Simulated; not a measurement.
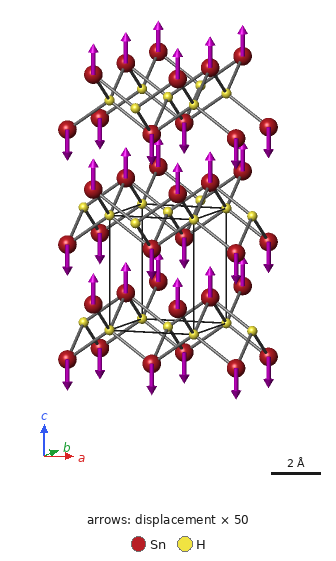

This is a relaxation of a crystal of SnH (built on the litharge_129 type) (coarse preliminary run). The starting structure is drawn; purple arrows show the displacements (the part carried along by the change of the cell is left out), 50 times their true length.

A ball-and-stick model of the cell of the calculation, repeated 1 × 1 × 2 with one cell outlined, seen slightly off an axis.

Case: litharge type (P4/nmm, No. 129).

Level of theory: DFT PBE, scalar-relativistic, plane waves, PAW. Set-up: plane-wave cutoff 420 eV; k-point mesh 6 × 6 × 4; occupations gaussian; smearing width 0.1 eV; no spin polarisation; cell and atoms relaxed; force threshold 0.04 eV/Å; at most 70 steps.

> Atoms of which element are displaced furthest, and by how much?

Tin: up to 0.026 Å, against 0.000 Å for hydrogen.

> What did the optimiser do to the structure, and how much energy did it gain?

The largest moves relative to the cell, 0.026 Å, are those of Sn atoms. H stays in place. The drawn cell changes as follows: a = b 3.718 → 3.565 Å (−4.1 %), c 4.773 → 5.108 Å (+7.0 %); the volume changes by −1.6 %. Some distances before and after: H–Sn 2.273 → 2.283 Å. The space group stays P4/nmm (No. 129). Over 5 accepted moves (7 points after the start) the energy falls by 59.2 meV per cell of the calculation. Largest force component: 0.28 eV/Å at the start, 0.017 eV/Å at the end. Pressure: −0.55 GPa at the start and 0.01 GPa at the end. The line search rejected the trial step at point 1 of the run, counted from 0. The SCF was repeated once at an unchanged geometry on a basis and grid sized afresh for the cell, which shifted the energy by 0.5 meV per cell of the calculation at most. Cost: 9.7 s on 1 thread of Intel(R) Xeon(R) 6975P-C (Granite Rapids), with other jobs on the host, peak memory 0.38 GiB.
